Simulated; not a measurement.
# Run report: Ni, single-point calculation

Ni (Fm-3m, 3 atoms in the cell), set up with DFT, PBEsol, all-electron LAPW.

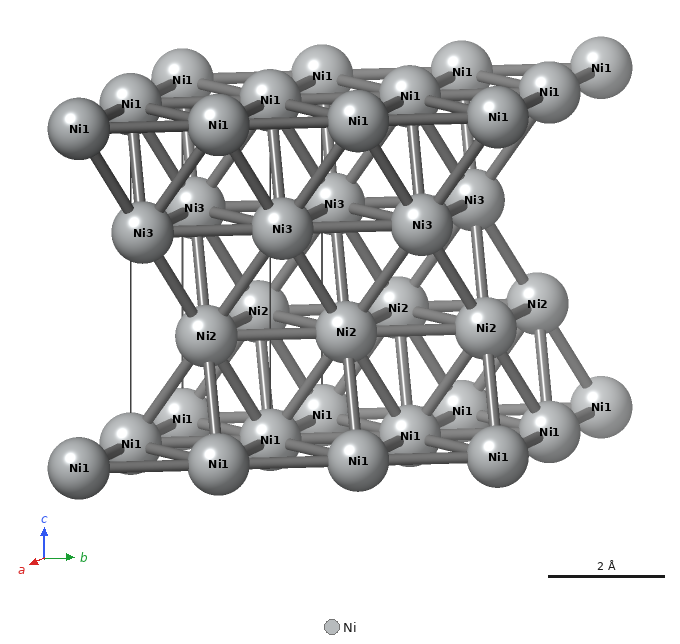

The structure as given in the input (ball-and-stick view of the cell of the calculation, repeated 2 × 3 × 1, seen slightly off an axis; atoms are numbered from 1 in the order of the input). Near neighbours in the crystal (not all of them lie inside the picture): Ni has 12 Ni at 2.45 Å.

## Input file
```yaml
crystal:
  lattice:
    - [0.0, 1.7322454575, -1.7322454575]
    - [-1.7322454575, 0.0, 1.7322454575]
    - [3.464490915, 3.464490915, 3.464490915]
  atoms:
    - { symbol: Ni, position: [0.0, 0.0, 0.0], spin: 1.0 }
    - { symbol: Ni, position: [0.333333333, 0.666666667, 0.333333333], spin: 1.0 }
    - { symbol: Ni, position: [0.666666667, 0.333333333, 0.666666667], spin: 1.0 }
magnetization:
  spin_polarized: true
kpoints:
  mp_grid: { grid: [15, 15, 6] }
scf:
  occupations: { method: fermi_dirac, width: 0.1 }
  max_iter: 80
hamiltonian:
  xc: pbesol
  pseudopotentials: { kind: all_electron, lapw: { basis_error: 0.001 } }
output:
  forces: true
  stress: true
  eigenvalues: true
basis:
  ENCUT: 0.3
```

Run on 4 threads of Intel Xeon (Sapphire Rapids), 64 GiB of memory available, shared host.

Command:
```bash
dft run input.yaml --threads 4 --pin off --max-ram 12288MiB --backend cpu --events-out ev --progress --plain --runs-dir out
```

## The program's output
```
Error: YAML parse error: error: line 25 column 3: unknown field `ENCUT`, expected one of ecutwfc, ecutrho_ratio, smooth_cutoff_half_width, xc_grid, low_memory, fft_grid_basis, precision, gaussian, splines
  --> <input>:25:3
   |
23 |   eigenvalues: true
24 | basis:
25 |   ENCUT: 0.3
   |   ^ unknown field `ENCUT`, expected one of ecutwfc, ecutrho_ratio, smooth_cutoff_half_width, xc_grid, low_memory, fft_grid_basis, precision, gaussian, splines
```

## What the run reported

- outcome: refused by the program
- space group (tolerance 0.01 Å): Fm-3m (225)

## What went wrong

The input was spoiled on purpose: a keyword of another program (`basis.ENCUT`). The program refused the input: “YAML parse error: error: line 25 column 3: unknown field `ENCUT`, expected one of ecutwfc, ecutrho_ratio, smooth_cutoff_half_width, xc_grid, low_memory, fft_grid_basis, precision, gaussian, splines --> <input>:25:3 | 23 | eigenvalues: true 24 | basis: 25 | ENCUT: 0.3 | ^ unknown field `ENCUT`, expected one of ecutwfc, …”

Time and hardware: the run behind this (3 atoms in its input) lasted 0.03 s of wall time on 4 threads of Intel Xeon Platinum 8488C (Sapphire Rapids). The machine was shared with other jobs. The program was a development build.
